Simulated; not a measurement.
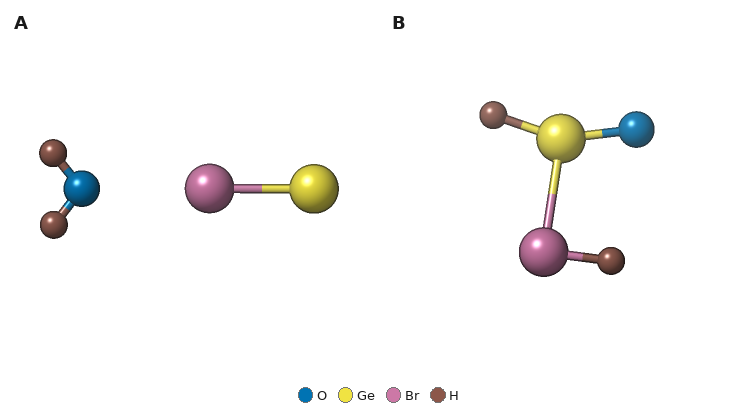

2 stationary structures of one formula. State: charge +1, singlet. Geometries: PBE-D4/def2-SVP. Electronic energies: PBE-D4/def2-SVP, without zero-point energy. No frequency run is at hand to confirm each as a minimum.

Question: Which structure is the most stable?

Answer: A is lowest; B lies 215.7 kJ/mol above it (Cs).

Timing: of two timed runs behind this (inputs of 5 atoms), the shorter needed 14 s of wall time and the longer 44 s, on 2 threads of Arm Neoverse V2. The hosts were shared, and the program was a development build.
